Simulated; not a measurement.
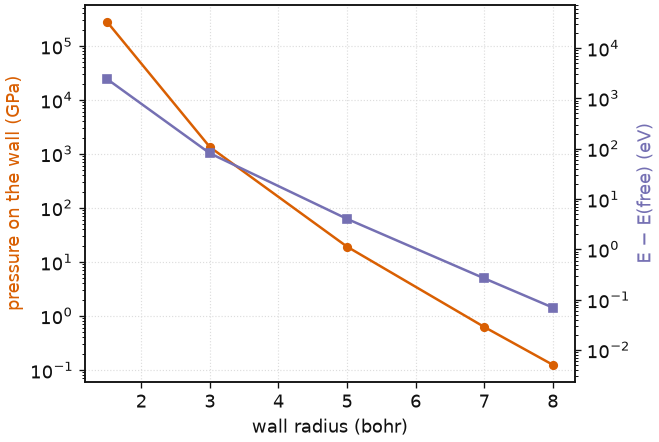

System: the neutral bohrium atom, configuration [Rn] 5f14 6d5 7s2. It is put inside a hard spherical wall of varying radius. All numbers are computed, not measured: scalar-relativistic Kohn-Sham, r2SCAN, spin-unpolarised, spherical densities, finite nucleus (the in-house radial solver). The plot shows the pressure on the wall (left axis) and the energy above the free species (right axis).

Q: Read the pressure and the energy cost of confinement.

A: The pressure grows from 0.12 GPa at 8 bohr through 19 GPa at 5 bohr to 280000 GPa at 1.5 bohr, and the energy above the free species from 0.0697 eV through 4.03 eV to 2418 eV. The pressure is −dE/dV with V = 4πR³/3.

Cost: 8 timed runs behind this took 0.16 to 0.2 s of wall time each (median 0.17 s), on one thread of Intel Xeon Platinum 8375C. The hosts were shared, so the times are rough.
